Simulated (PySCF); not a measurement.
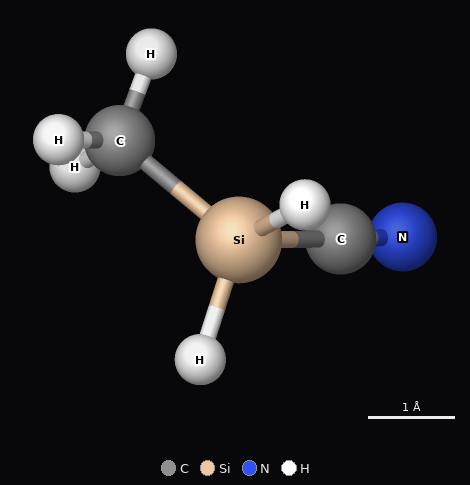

Figure 1. The input geometry (ball-and-stick view, seen at a tilt).

**Run report: C$_{2}$H$_{5}$NSi, single-point calculation**

- system: C$_{2}$H$_{5}$NSi
- method: MP2/aug-cc-pVDZ, RHF (PySCF 2.14.0)

The geometry comes from this level: PBE0-D4/def2-TZVP.

Input (run.py)
```python
from pyscf import gto, mp

molecule = gto.M(
    atom='''
C     -0.672000     0.931100    -0.497500
Si    -0.146800    -0.554600     0.488300
C      1.638300    -0.910100     0.129800
N      2.747300    -1.112400    -0.107600
H     -0.554100     0.746100    -1.566800
H     -0.072800     1.803400    -0.229800
H     -1.721900     1.160400    -0.300900
H     -0.893300    -1.779400     0.117000
H     -0.236400    -0.330800     1.950300
''',
    basis='aug-cc-pvdz',
    charge=0,
    verbose=3,
    max_memory=1860,
)

calc0 = molecule.RHF()
calc0.conv_tol = 1e-10
calc0.kernel()
if not calc0.converged:
    calc0 = calc0.newton().run(calc0.mo_coeff, calc0.mo_occ)

pt = mp.MP2(calc0, frozen=4).run()
energy = pt.e_tot
print(f'total energy: {energy:.8f} hartree')
```

Run as:
```bash
OMP_NUM_THREADS=1 python run.py
```

What the program printed
```
converged SCF energy = -422.054031953419
E(RMP2) = -422.609012188971  E_corr = -0.554980235552686
E(SCS-RMP2) = -422.606627632468  E_corr = -0.552595679049747
total energy: -422.60901219 hartree
```

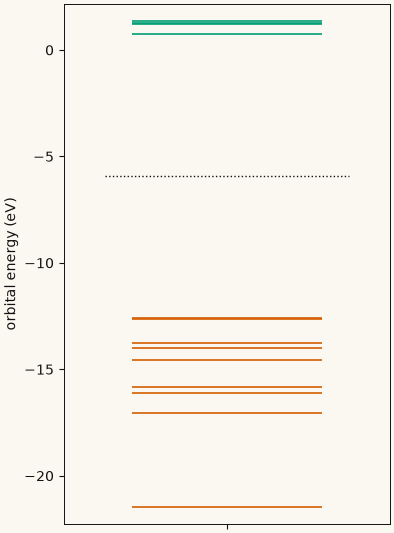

Figure 2. Orbital energies near the frontier (SCF reference); the dotted line parts filled from empty levels, and levels within 0.02 eV of each other stand side by side. Highest filled −12.57 eV, lowest empty 0.76 eV, 13.33 eV apart.

Summary

| quantity | value |
| --- | --- |
| outcome | converged |
| total energy | −422.609012 hartree |
| SCF energy | −422.054032 hartree |
| correlation energy | −0.554980 hartree |
| basis functions | 141 |
| HOMO of the SCF reference | −12.57 eV |
| LUMO of the SCF reference | 0.76 eV |
| hardware | 1 thread of Arm Neoverse V1, 24 GiB of memory available, shared host |
| wall time | 8.7 s |
| peak memory | 0.66 GiB |
